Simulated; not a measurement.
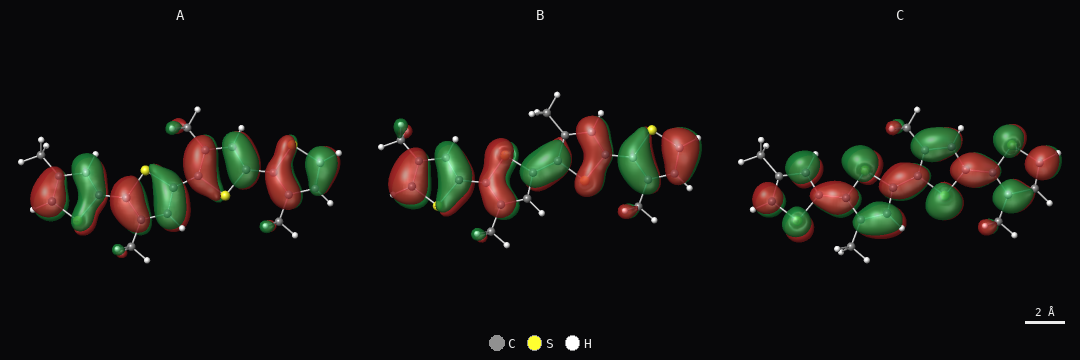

The picture shows: C₂₀H₁₈S₄ (SMILES Cc1csc(-c2sc(-c3sc(-c4sccc4C)cc3C)cc2C)c1). Three frontier orbitals at ±0.05 Å⁻³ᐟ² (green and red are the two phases), in no order.

Geometry: r2SCAN-D4/def2-SVP; not at a stationary point (largest force 0.8 eV/Å).

Level of theory: RKS PBE0-D4/def2-TZVP.

```yaml
atoms:
  - { symbol: C, position_ang: [-7.2829, 0.7324, -1.0892] }
  - { symbol: C, position_ang: [-6.2349, -0.1815, -0.5277] }
  - { symbol: C, position_ang: [-6.4936, -1.4089, 0.0476] }
  - { symbol: S, position_ang: [-5.0602, -2.1997, 0.5846] }
  - { symbol: C, position_ang: [-4.0484, -0.8782, 0.0399] }
  - { symbol: C, position_ang: [-2.6146, -0.8776, 0.1947] }
  - { symbol: S, position_ang: [-1.7309, 0.5519, -0.2842] }
  - { symbol: C, position_ang: [-0.1924, -0.1490, 0.1564] }
  - { symbol: C, position_ang: [1.0570, 0.5430, -0.0132] }
  - { symbol: S, position_ang: [2.5392, -0.3357, 0.2824] }
  - { symbol: C, position_ang: [3.5332, 1.0513, -0.0873] }
  - { symbol: C, position_ang: [4.9735, 1.0159, -0.0336] }
  - { symbol: S, position_ang: [5.8623, 2.4763, -0.4097] }
  - { symbol: C, position_ang: [7.3760, 1.7012, -0.1549] }
  - { symbol: C, position_ang: [7.2130, 0.3844, 0.2016] }
  - { symbol: C, position_ang: [5.8506, -0.0279, 0.2764] }
  - { symbol: C, position_ang: [5.4399, -1.4217, 0.6451] }
  - { symbol: C, position_ang: [2.7207, 2.1273, -0.4256] }
  - { symbol: C, position_ang: [1.3315, 1.8629, -0.3908] }
  - { symbol: C, position_ang: [0.2973, 2.8960, -0.7216] }
  - { symbol: C, position_ang: [-0.3939, -1.4330, 0.6517] }
  - { symbol: C, position_ang: [-1.7433, -1.8575, 0.6822] }
  - { symbol: C, position_ang: [-2.1594, -3.2058, 1.1877] }
  - { symbol: C, position_ang: [-4.8424, 0.1117, -0.5270] }
  - { symbol: H, position_ang: [-7.2795, 1.7066, -0.5730] }
  - { symbol: H, position_ang: [-8.2885, 0.2998, -0.9885] }
  - { symbol: H, position_ang: [-7.1046, 0.9320, -2.1587] }
  - { symbol: H, position_ang: [-7.4610, -1.8946, 0.1802] }
  - { symbol: H, position_ang: [8.3032, 2.2597, -0.2829] }
  - { symbol: H, position_ang: [8.0493, -0.2879, 0.4082] }
  - { symbol: H, position_ang: [4.8181, -1.4400, 1.5561] }
  - { symbol: H, position_ang: [6.3262, -2.0454, 0.8306] }
  - { symbol: H, position_ang: [4.8508, -1.9021, -0.1542] }
  - { symbol: H, position_ang: [3.1281, 3.1047, -0.6963] }
  - { symbol: H, position_ang: [-0.2763, 2.6261, -1.6244] }
  - { symbol: H, position_ang: [-0.4321, 3.0211, 0.0957] }
  - { symbol: H, position_ang: [0.7727, 3.8701, -0.9049] }
  - { symbol: H, position_ang: [0.4302, -2.0627, 0.9966] }
  - { symbol: H, position_ang: [-2.7201, -3.7733, 0.4266] }
  - { symbol: H, position_ang: [-1.2777, -3.7977, 1.4717] }
  - { symbol: H, position_ang: [-2.8128, -3.1268, 2.0730] }
  - { symbol: H, position_ang: [-4.4231, 1.0326, -0.9413] }
```

Order the three orbitals by energy and name them.

B is the HOMO−1 (−6.24 eV). No atom holds more than about 15 % of it (Hirshfeld); by element the shares are C 85 %, S 15 % and H 5 %. A is the HOMO (−5.10 eV). No atom holds more than about 10 % of it (Hirshfeld); by element the shares are C 85 %, S 10 % and H 5 %. C is the LUMO (−1.90 eV). No atom holds more than about 10 % of it (Hirshfeld); by element the shares are C 75 %, S 25 % and H 5 %.

What is the HOMO–LUMO gap?

3.20 eV between the orbital energies.

Time and hardware: the PBE0-D4/def2-TZVP single point behind this (42 atoms in its input) took 6.5 s on one NVIDIA H100 GPU, with 2 threads of AMD EPYC 7R13. The command was `dft run in.yaml --threads 2 --pin off --events-out ev --progress --plain --max-ram 20480MiB --backend cuda --devices 0, --max-vram 18GiB`. The host and GPU were shared with other jobs. The program was a development build.
